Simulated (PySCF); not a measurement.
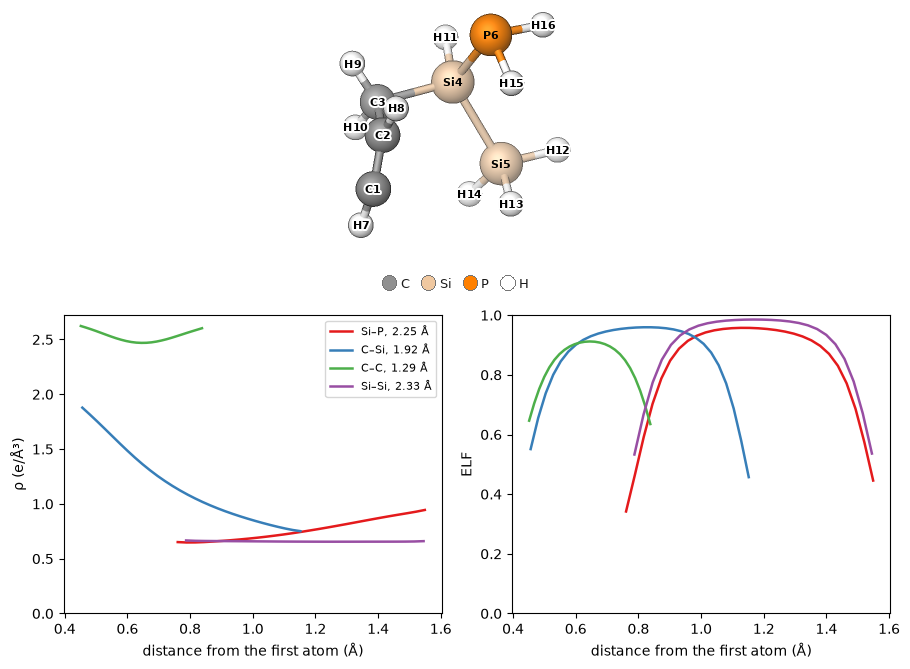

*C$_{3}$H$_{10}$PSi$_{2}$ (doublet). Electron density and electron localisation function along straight lines between neighbouring atoms. The curves leave out the atomic cores. The structure is drawn too.*

Geometry: GFN2-xTB.

All numbers below come from UKS B3LYP, pcH-1 on C H P Si, non-relativistic, mean-field spin-orbit, GIAO in PySCF 2.14.0, density-fitted response routines.

| atom | x (Å) | y (Å) | z (Å) |
| --- | --- | --- | --- |
| C | -2.1521 | -1.3388 | 0.8865 |
| C | -1.8829 | -0.2405 | 0.2674 |
| C | -1.1666 | -0.1097 | -1.0613 |
| Si | 0.5921 | 0.5978 | -0.7567 |
| Si | 1.9177 | -0.9876 | 0.3246 |
| P | 0.2066 | 2.5133 | 0.3656 |
| H | -2.0271 | -2.3884 | 0.7586 |
| H | -2.1513 | 0.7233 | 0.6939 |
| H | -1.7438 | 0.5607 | -1.6993 |
| H | -1.1095 | -1.0798 | -1.5533 |
| H | 1.1007 | 1.0467 | -2.0697 |
| H | 3.2972 | -0.5225 | 0.4980 |
| H | 1.4068 | -1.3043 | 1.6612 |
| H | 1.9774 | -2.2409 | -0.4309 |
| H | 0.1848 | 1.9302 | 1.6198 |
| H | 1.5424 | 2.8492 | 0.4842 |

### Compare the contacts.

Si–P (2.25 Å): the density is about 0.73 e/Å³ at the midpoint, with its minimum of 0.65 e/Å³ about 0.8 Å from Si; the ELF peaks at about 0.95 between the atoms; a shared electron pair.
C–Si (1.92 Å): ρ is about 0.89 e/Å³ halfway; the ELF peaks at about 0.95 between the atoms: a covalent bond.
C–C (1.29 Å): ρ at the midpoint is about 2.5 e/Å³; the ELF peaks at about 0.90 between the atoms; a multiple bond.
Si–Si (2.33 Å): ρ at the midpoint is about 0.66 e/Å³; the ELF peaks at about 1 between the atoms, as expected for localised, covalent bonding.

The PySCF run behind this (16 atoms in its input) took 84 s of wall time on one thread of Arm Neoverse V1, with a peak memory of 0.97 GiB. The host was shared with other jobs, which can slow a run.
